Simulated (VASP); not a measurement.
# Band structure of 1T-PtSe₂ bilayer

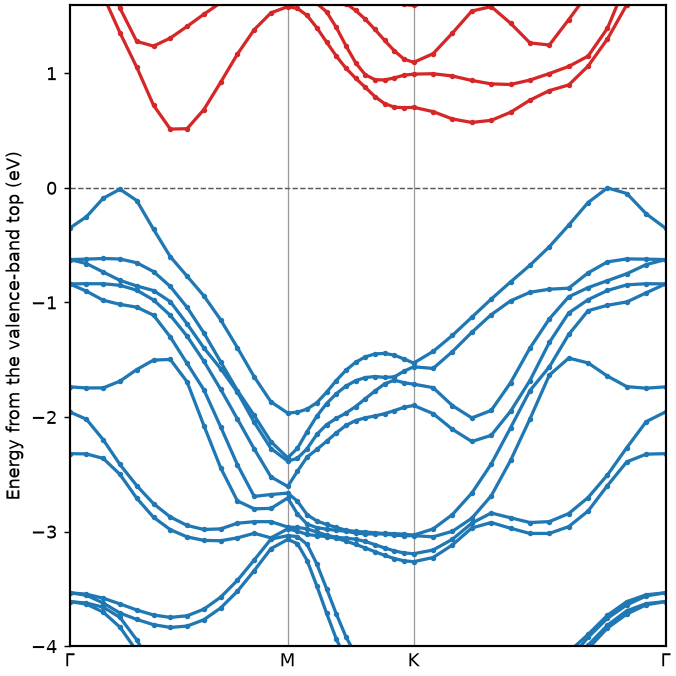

1T-PtSe₂ bilayer; a = 3.703 Å in the plane. These bands were calculated in VASP with the PBE functional (a plane-wave cutoff of 350 eV and 9 × 9 × 1 k-points). Dots are the computed points. Zero is the top of the valence band.

On the lines shown, the highest filled state is between Γ and K (about 23 % of the way from Γ), the lowest empty one between Γ and M (about 46 % of the way from Γ). The gap between them is 0.51 eV and indirect; the smallest vertical gap is 1.08 eV, between Γ and M (about 38 % of the way from Γ). Another maximum, between Γ and M (about 23 % of the way from Γ), lies only 12 meV lower. Spin–orbit coupling is left out.

```
point  highest filled (eV)  lowest empty (eV)  difference (eV)
    Γ                −0.35               2.10             2.46
    M                −1.97               1.58             3.55
    K                −1.53               0.70             2.23
```

Some of these levels lie outside the frame of the plot.

Cost of the run (VASP, SCF and bands, PBE+D3(BJ), PtSe2, 6 atoms, k-mesh 9×9×1, cutoff 350 eV): 62 s of wall time on 4 MPI ranks of AMD EPYC 7R43 (Zen 3), shared host.
